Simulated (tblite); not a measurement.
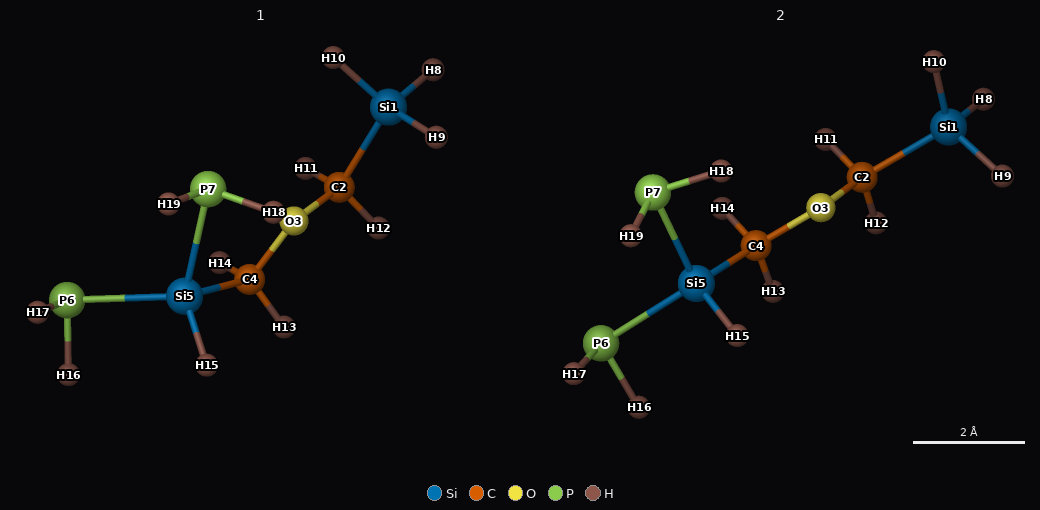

Two geometries of C$_{2}$H$_{12}$OP$_{2}$Si$_{2}$, drawn at one scale. One is the start of a relaxation, the other its converged end. A ball-and-stick model, seen from a free direction.

Level of theory: tblite, GFN2-xTB geometry optimisation, gas phase. 

> Which geometry has the lower energy?

Structure 1 is the relaxed one. The energy falls by 41.2 kJ/mol in 225 geometry steps. H18 moves most after the best rigid fit: 1.55 Å. Largest moves by element: H 1.55 Å, P 1.41 Å, Si 0.91 Å, C 0.70 Å, O 0.32 Å. Among the contacts that change: O3–P7 3.776 → 2.622 Å, C4–Si5 1.868 → 1.918 Å, Si1–C2 1.860 → 1.909 Å, Si5–P6 2.215 → 2.254 Å. Bond angles that change, for instance: C4–Si5–P7 110.3° → 95.6°, O3–C4–Si5 116.6° → 102.1°, P7–Si5–H15 108.1° → 118.2°. Among other motions, groups turn about C4–Si5 by about 50°. The run took 4 s on 1 thread of Arm Neoverse N1 (shared host).
